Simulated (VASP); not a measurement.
# CeSiI: structure and properties in VASP

What structure does CeSiI take at this level, and what are its properties? The steps: relaxing cell and atoms (PBEsol + U), second relaxation, single point with fields (PBEsol + U), band structure (PBEsol + U), density of states (PBEsol + U), independent-particle dielectric function (PBEsol + U) and bands along the symmetry lines (PBEsol + U), changed input. The start is a computed cell from the Materials Project.

Program: VASP 6.6.1. Level of theory: PBEsol, DFT+U (Ce f 5 eV), spin-polarised from a ferromagnetic start; plane waves and PAW (Ce, Si, I). Results are calculated unless marked as measured.

## Step 1: The structure

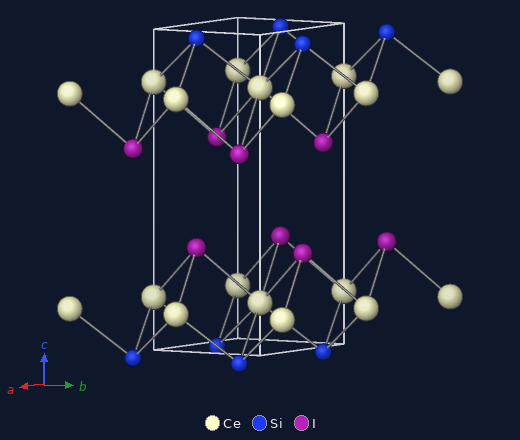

The cell as given, from a free direction (cerium light yellow, silicon blue, iodine pink). 2×2×1 cells are drawn. Some periodic images of atoms are drawn too.

Coordinates:

```cif
data_structure
_symmetry_space_group_name_H-M 'P-3m1'
_symmetry_Int_Tables_number 164
_cell_length_a 4.1977
_cell_length_b 4.1977
_cell_length_c 12.1684
_cell_angle_alpha 90.000
_cell_angle_beta 90.000
_cell_angle_gamma 120.000
_cell_volume 185.69
loop_
_atom_site_label
_atom_site_type_symbol
_atom_site_symmetry_multiplicity
_atom_site_Wyckoff_symbol
_atom_site_fract_x
_atom_site_fract_y
_atom_site_fract_z
_atom_site_occupancy
Ce1 Ce 2 c 0.00000 0.00000 0.83524 1
Si1 Si 2 d 0.33333 0.66667 0.99491 1
I1 I 2 d 0.33333 0.66667 0.34240 1
```

## Step 2: Relaxing cell and atoms (PBEsol + U)

Properties are meant for the cell that this level of theory prefers, so cell and atoms are relaxed first (ISIF = 3) until forces and stress are small; EDIFFG sets the threshold. PBEsol restores the gradient expansion of exchange and is tuned for the cells of solids. A Hubbard U penalises fractional filling of the localised shell, which semilocal functionals favour.

File INCAR:

```
SYSTEM = CeSiI
PREC = Accurate
ENCUT = 400
EDIFF = 1E-06
NELM = 150
ISMEAR = 0
SIGMA = 0.05
LREAL = .FALSE.
ALGO = Normal
GGA = PS
NBANDS = 32
ISPIN = 2
MAGMOM = 1 1 0 0 0 0
LDAU = .TRUE.
LDAUTYPE = 2
LDAUL = 3 -1 -1
LDAUU = 5 0 0
LDAUJ = 0 0 0
LDAUPRINT = 1
LASPH = .TRUE.
LMAXMIX = 6
AMIX = 0.2
BMIX = 1E-04
AMIX_MAG = 0.8
BMIX_MAG = 1E-04
LORBIT = 11
LWAVE = .FALSE.
LCHARG = .FALSE.
KPAR = 4
IBRION = 2
NSW = 60
ISIF = 3
EDIFFG = -0.01
```

File POSCAR:

```
CeSiI
1.0
    4.1976715464      0.0000000000      0.0000000000
   -2.0988357732      3.6352901960      0.0000000000
    0.0000000000      0.0000000000     12.1683967200
Ce Si I
2 2 2
Direct
    0.0000000000      0.0000000000      0.8352440000
    0.0000000000      0.0000000000      0.1647560000
    0.3333333300      0.6666666700      0.9949105600
    0.6666666700      0.3333333300      0.0050894400
    0.3333333300      0.6666666700      0.3424029800
    0.6666666700      0.3333333300      0.6575970200
```

File KPOINTS:

```
Automatic mesh
0
Gamma
6 6 2
0 0 0
```

The projector-augmented-wave data sets are Ce, Si and I (PBE family, release 64).

Command:

```console
mpirun -np 4 vasp_std
```

The log of the run:

```text
[banner, memory and clock lines left out]
running    4 mpi-ranks, on    1 nodes
 distrk:  each k-point on    1 cores,    4 groups
 distr:  one band on    1 cores,    1 groups

 POSCAR found type information on POSCAR CeSiI
 POSCAR found :  3 types and       6 ions
|                                                                             |
|               ----> ADVICE to this user running VASP <----                  |
|                                                                             |
|     You enforced a specific xc type in the INCAR file but a different       |
|     [... a line on the potential file left out ...]
|     I HOPE YOU KNOW WHAT YOU ARE DOING!                                     |
|                                                                             |

 LDA part: xc-table for (Slater+PW92), standard interpolation
 POSCAR, INCAR and KPOINTS ok, starting setup
 FFT: planning ... GRIDC
 FFT: planning ... GRID_SOFT
 FFT: planning ... GRID
 WAVECAR not read
 entering main loop
       N       E                     dE             d eps       ncg     rms          rms(c)
DAV:   1     0.440296699947E+03    0.44030E+03   -0.15007E+04  1792   0.115E+03
DAV:   2     0.642643089885E+02   -0.37603E+03   -0.35455E+03  2264   0.278E+02
DAV:   3    -0.286630289294E+02   -0.92927E+02   -0.88043E+02  2384   0.136E+02
DAV:   4    -0.338944766907E+02   -0.52314E+01   -0.51667E+01  3016   0.371E+01
DAV:   5    -0.342754819420E+02   -0.38101E+00   -0.37738E+00  3248   0.940E+00    0.150E+01
DAV:   6    -0.297620736090E+02    0.45134E+01   -0.36393E+01  2704   0.233E+01    0.689E+00
DAV:   7    -0.301578022001E+02   -0.39573E+00   -0.65436E+00  3144   0.134E+01    0.496E+00
DAV:   8    -0.303803607273E+02   -0.22256E+00   -0.17723E+00  2816   0.511E+00    0.493E+00
DAV:   9    -0.305636819618E+02   -0.18332E+00   -0.42406E-01  3224   0.331E+00    0.394E+00
DAV:  10    -0.307660996366E+02   -0.20242E+00   -0.54463E-01  2960   0.422E+00    0.266E+00
DAV:  11    -0.308671028144E+02   -0.10100E+00   -0.52209E-01  2816   0.491E+00    0.245E+00
DAV:  12    -0.308635294655E+02    0.35733E-02   -0.27041E-01  2752   0.319E+00    0.143E+00
DAV:  13    -0.308690958566E+02   -0.55664E-02   -0.58478E-02  2704   0.169E+00    0.459E-01
DAV:  14    -0.308729654482E+02   -0.38696E-02   -0.13307E-02  2784   0.769E-01    0.683E-01
DAV:  15    -0.308740554622E+02   -0.10900E-02   -0.82921E-03  2952   0.505E-01    0.277E-01
DAV:  16    -0.308759198412E+02   -0.18644E-02   -0.66088E-03  3224   0.370E-01    0.214E-01
DAV:  17    -0.308763684066E+02   -0.44857E-03   -0.22165E-03  3024   0.238E-01    0.833E-02
DAV:  18    -0.308768236265E+02   -0.45522E-03   -0.15521E-03  3176   0.153E-01    0.477E-02
DAV:  19    -0.308771401794E+02   -0.31655E-03   -0.89669E-04  3032   0.101E-01    0.578E-02
DAV:  20    -0.308776701863E+02   -0.53001E-03   -0.31883E-03  2944   0.171E-01    0.421E-02
DAV:  21    -0.308779112150E+02   -0.24103E-03   -0.10398E-03  2968   0.950E-02    0.327E-02
DAV:  22    -0.308781614792E+02   -0.25026E-03   -0.16871E-03  2816   0.118E-01    0.297E-02
DAV:  23    -0.308784117963E+02   -0.25032E-03   -0.54326E-03  2904   0.217E-01    0.310E-02
DAV:  24    -0.308784990019E+02   -0.87206E-04   -0.18439E-03  3056   0.127E-01    0.333E-02
DAV:  25    -0.308785228961E+02   -0.23894E-04   -0.51006E-05  2968   0.297E-02    0.157E-02
DAV:  26    -0.308785270781E+02   -0.41820E-05   -0.43092E-05  2400   0.228E-02    0.786E-03
DAV:  27    -0.308785308134E+02   -0.37353E-05   -0.88346E-06  2320   0.151E-02    0.485E-03
DAV:  28    -0.308785314193E+02   -0.60584E-06   -0.48046E-06  1816   0.101E-02
   1 F= -.30878531E+02 E0= -.30868691E+02  d E =-.308785E+02  mag=     1.8293
 curvature:   0.00 expect dE= 0.000E+00 dE for cont linesearch  0.000E+00
 trial: gam= 0.00000 g(F)=  0.119E-01 g(S)=  0.304E+00 ort = 0.000E+00 (trialstep = 0.100E+01)
 search vector abs. value=  0.315E+00
 bond charge predicted
       N       E                     dE             d eps       ncg     rms          rms(c)
DAV:   1    -0.353668511860E+02   -0.44883E+01   -0.50678E+01  2408   0.453E+01    0.160E+01
DAV:   2    -0.316574362763E+02    0.37094E+01   -0.85087E+00  2936   0.207E+01    0.755E+00
DAV:   3    -0.310819301929E+02    0.57551E+00   -0.74034E+00  2832   0.144E+01    0.707E+00
DAV:   4    -0.310661717590E+02    0.15758E-01   -0.45784E+00  2888   0.135E+01    0.284E+00
DAV:   5    -0.309955750339E+02    0.70597E-01   -0.76257E-01  2848   0.386E+00    0.110E+00
DAV:   6    -0.309734860448E+02    0.22089E-01   -0.96131E-02  2912   0.162E+00    0.772E-01
DAV:   7    -0.309724903015E+02    0.99574E-03   -0.29448E-02  3464   0.685E-01    0.755E-01
DAV:   8    -0.309722872614E+02    0.20304E-03   -0.14590E-02  3312   0.525E-01    0.591E-01
DAV:   9    -0.309753683253E+02   -0.30811E-02   -0.24413E-02  3352   0.658E-01    0.217E-01
DAV:  10    -0.309760440575E+02   -0.67573E-03   -0.50901E-03  2968   0.353E-01    0.982E-02
DAV:  11    -0.309760800999E+02   -0.36042E-04   -0.83723E-04  3232   0.119E-01    0.894E-02
DAV:  12    -0.309760641361E+02    0.15964E-04   -0.15964E-04  2848   0.690E-02    0.476E-02
DAV:  13    -0.309760609568E+02    0.31792E-05   -0.10383E-04  2976   0.471E-02    0.230E-02
DAV:  14    -0.309760675591E+02   -0.66023E-05   -0.16863E-05  2800   0.221E-02    0.978E-03
DAV:  15    -0.309760709439E+02   -0.33848E-05   -0.46190E-06  2304   0.113E-02    0.576E-03
DAV:  16    -0.309760730573E+02   -0.21134E-05   -0.39190E-06  1880   0.935E-03    0.419E-03
DAV:  17    -0.309760752547E+02   -0.21974E-05   -0.51501E-06  1944   0.958E-03    0.298E-03
DAV:  18    -0.309760771788E+02   -0.19241E-05   -0.61437E-06  1712   0.105E-02    0.233E-03
DAV:  19    -0.309760775133E+02   -0.33457E-06   -0.12404E-06  1768   0.649E-03
   2 F= -.30976078E+02 E0= -.30968196E+02  d E =-.975461E-01  mag=     1.6691
[... from here on, the cycles between the ionic steps are left out ...]
   3 F= -.30996959E+02 E0= -.30988521E+02  d E =-.118428E+00  mag=     1.6907
   4 F= -.30999001E+02 E0= -.30990703E+02  d E =-.204210E-02  mag=     1.6810
   5 F= -.30999294E+02 E0= -.30991072E+02  d E =-.233479E-02  mag=     1.6771
   6 F= -.30999529E+02 E0= -.30991280E+02  d E =-.235350E-03  mag=     1.6782
   7 F= -.31000017E+02 E0= -.30991685E+02  d E =-.723671E-03  mag=     1.6822
   8 F= -.31000338E+02 E0= -.30991811E+02  d E =-.104415E-02  mag=     1.6935
   9 F= -.31000391E+02 E0= -.30991864E+02  d E =-.530122E-04  mag=     1.6938
  10 F= -.31000544E+02 E0= -.30992007E+02  d E =-.206501E-03  mag=     1.6943
  11 F= -.31000839E+02 E0= -.30992287E+02  d E =-.501148E-03  mag=     1.6955
  12 F= -.31001381E+02 E0= -.30992801E+02  d E =-.104293E-02  mag=     1.6979
  13 F= -.31002255E+02 E0= -.30993623E+02  d E =-.191757E-02  mag=     1.7029
  14 F= -.31003121E+02 E0= -.30994395E+02  d E =-.278347E-02  mag=     1.7145
  15 F= -.31003690E+02 E0= -.30995030E+02  d E =-.568995E-03  mag=     1.7083
  16 F= -.31004182E+02 E0= -.30995618E+02  d E =-.106058E-02  mag=     1.7013
  17 F= -.31004610E+02 E0= -.30996236E+02  d E =-.148815E-02  mag=     1.6895
  18 F= -.31005131E+02 E0= -.30996771E+02  d E =-.521692E-03  mag=     1.6881
  19 F= -.31005252E+02 E0= -.30996904E+02  d E =-.642130E-03  mag=     1.6869
  20 F= -.31005501E+02 E0= -.30997126E+02  d E =-.249394E-03  mag=     1.6876
  21 F= -.31005671E+02 E0= -.30997251E+02  d E =-.418891E-03  mag=     1.6888
  22 F= -.31005697E+02 E0= -.30997296E+02  d E =-.265702E-04  mag=     1.6876
  23 F= -.31005699E+02 E0= -.30997300E+02  d E =-.280491E-04  mag=     1.6879
  24 F= -.31005737E+02 E0= -.30997344E+02  d E =-.388254E-04  mag=     1.6879
  25 F= -.31005802E+02 E0= -.30997418E+02  d E =-.103159E-03  mag=     1.6877
  26 F= -.31005775E+02 E0= -.30997408E+02  d E =-.760012E-04  mag=     1.6879
  27 F= -.31005817E+02 E0= -.30997437E+02  d E =-.118293E-03  mag=     1.6880
  28 F= -.31005845E+02 E0= -.30997446E+02  d E =-.280237E-04  mag=     1.6890
  29 F= -.31005883E+02 E0= -.30997427E+02  d E =-.659004E-04  mag=     1.6930
  30 F= -.31005918E+02 E0= -.30997455E+02  d E =-.353962E-04  mag=     1.6935
  31 F= -.31005923E+02 E0= -.30997455E+02  d E =-.403816E-04  mag=     1.6938
  32 F= -.31005956E+02 E0= -.30997494E+02  d E =-.330957E-04  mag=     1.6934
 ZBRENT: can't locate minimum, use default step
 trial-energy change:   -0.000033  1 .order   -0.000038   -0.000043   -0.000033
 step:   3.4973(harm=  3.9121)  dis= 0.00673  next Energy=   -31.006020 (dE=-0.965E-04)
 bond charge predicted
       N       E                     dE             d eps       ncg     rms          rms(c)
DAV:   1    -0.310065539753E+02   -0.59762E-03   -0.10531E-01  2584   0.220E+00    0.283E-01
DAV:   2    -0.310060776843E+02    0.47629E-03   -0.79501E-03  2576   0.585E-01    0.111E-01
DAV:   3    -0.310060573885E+02    0.20296E-04   -0.82606E-04  2984   0.190E-01    0.847E-02
DAV:   4    -0.310060357260E+02    0.21663E-04   -0.47979E-04  2960   0.114E-01    0.384E-02
DAV:   5    -0.310060012016E+02    0.34524E-04   -0.14454E-04  2984   0.585E-02    0.289E-02
DAV:   6    -0.310059991602E+02    0.20414E-05   -0.26868E-05  3280   0.256E-02    0.235E-02
DAV:   7    -0.310059976710E+02    0.14892E-05   -0.13042E-05  3216   0.193E-02    0.156E-02
DAV:   8    -0.310059987808E+02   -0.11098E-05   -0.53773E-06  2664   0.127E-02    0.722E-03
DAV:   9    -0.310059993947E+02   -0.61393E-06   -0.15489E-06  1888   0.896E-03
  33 F= -.31005999E+02 E0= -.30997552E+02  d E =-.761978E-04  mag=     1.6922
 curvature:  -8.92 expect dE=-0.434E-03 dE for cont linesearch -0.509E-06
 trial: gam= 0.33552 g(F)=  0.712E-05 g(S)=  0.415E-04 ort =-0.362E-05 (trialstep = 0.140E+01)
 search vector abs. value=  0.720E-04
 reached required accuracy - stopping structural energy minimisation
```

Wall time 11 min (4 MPI ranks of Intel Xeon 6975P-C (Granite Rapids), shared host); peak memory 1.4 GiB.

Lines that name or quote the potential files are left out of all logs, and their timing lines are given in words.

(Part 1 of 9 ends here.)

[Lines on the potential files, build, host, timing and source positions are cut from VASP's logs without a mark.]

[Logs are printed without paths, hosts, clocks, repeated set-up lines and the standing remarks that a program may print on its own settings, such as how far it seeks lower states.]

[Hosts, paths, dates, database ids (printed as entryN), source tags and the programs' standing remarks are cut or masked in the printed files.]

[A measured line is paired with the nearest computed mode of its activity, which favours agreement.]

[In band tables of VASP the shares of atoms and orbitals are scaled to a sum of 1 inside the atoms' spheres.]
